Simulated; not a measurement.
# BF2H2Si (SMILES FB(F)[SiH2]) (doublet): what the fields show

```xyz
6

B     0.5003   -0.4495    0.8981
F     1.5017   -1.3137    1.0136
F     0.2097    0.2858    1.9649
Si   -0.5933   -0.3462   -0.7607
H    -1.4180    0.8647   -0.9714
H    -0.0076   -0.8815   -2.0101
```

Geometry: B3LYP-D3(BJ)/6-311G**.

The calculation used isolated molecule in a Gaussian basis; Kohn-Sham density functional theory, functional PBE0.

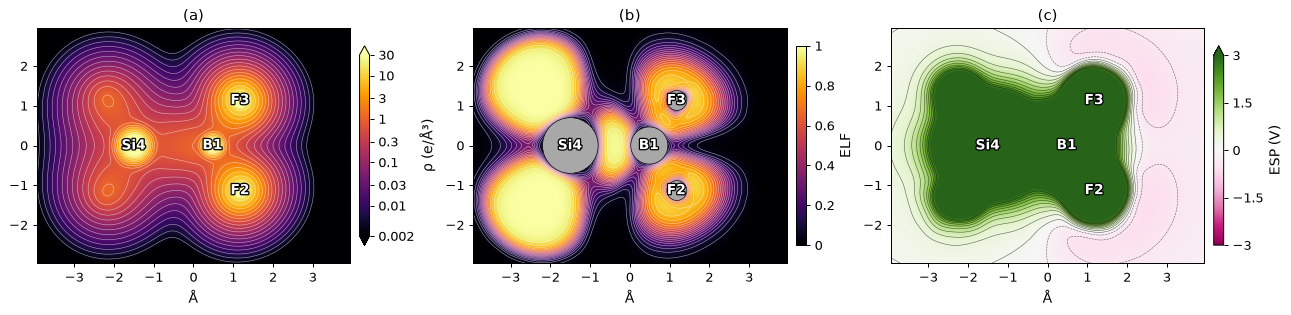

Figure 1. (a) total electron density; (b) ELF; (c) molecular electrostatic potential on the plane of atoms F2, B1 and F3. Grey discs cover the atomic cores in the ELF map.

Question: Interpret the plot.

Answer: The plane passes through B, F and Si nuclei. B–F (1.33 Å): ρ is about 2.2 e/Å³ halfway; the ELF peaks at about 0.85 between the atoms, as expected for a shared but strongly polarised pair. Si–B (1.99 Å): ρ at the midpoint is about 0.82 e/Å³; the ELF peaks at about 1 between the atoms; a covalent bond. The ELF also peaks beside F2 and F3, away from the bonds: non-bonding electrons, paired or unpaired. In this plane, outside the dense part of the molecule, the potential is most negative (−0.6 V) near F2 and F3.

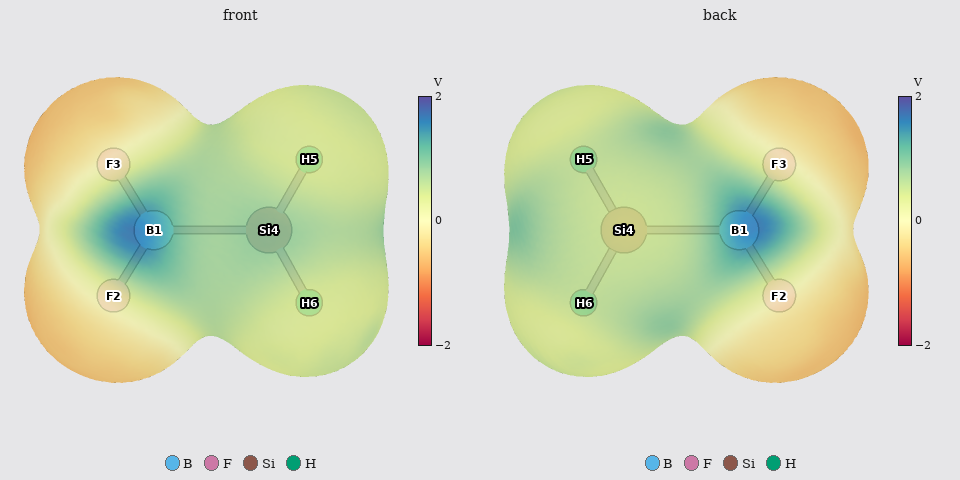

Figure 2. The molecular electrostatic potential painted on the density surface at 0.002 e/bohr³, seen from the front and from behind; the colour scale runs from red (negative) to blue (positive).

Question: Which sites attract a positive test charge, and which a negative one?

Answer: A positive charge is drawn to the negative regions and a negative charge to the positive ones. The most negative region (about −0.6 V) lies over F2 and F3, the most positive (about +1.6 V) over B1.

Question: How polar is the molecule by this calculation?

Answer: Its dipole moment is 1.43 D.

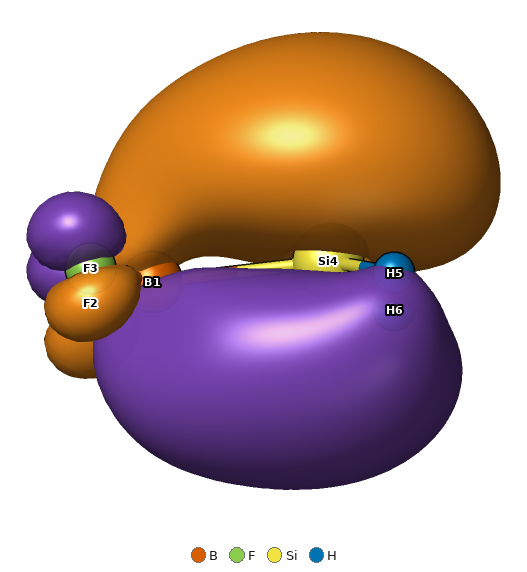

Figure 3. One frontier orbital at ±0.06 Å⁻³ᐟ² (orange and purple are the two phases), seen from one side.

Question: Which orbital is it: HOMO (β) or LUMO (β)?

Answer: The LUMO (β), at −3.14 eV. It lies mainly on Si4 (about 70 %) and B1 (about 20 %).

The run behind this (6 atoms in its input) took 7.2 s of wall time on 2 threads of Intel Xeon Platinum 8259CL (Skylake/Cascade Lake). The command was `dft run input.yaml --threads 2 --pin off --max-ram 4350MiB --events-out events.jsonl --progress --plain --runs-dir runs`. The host was shared, so the time is rough. The program was a development build.
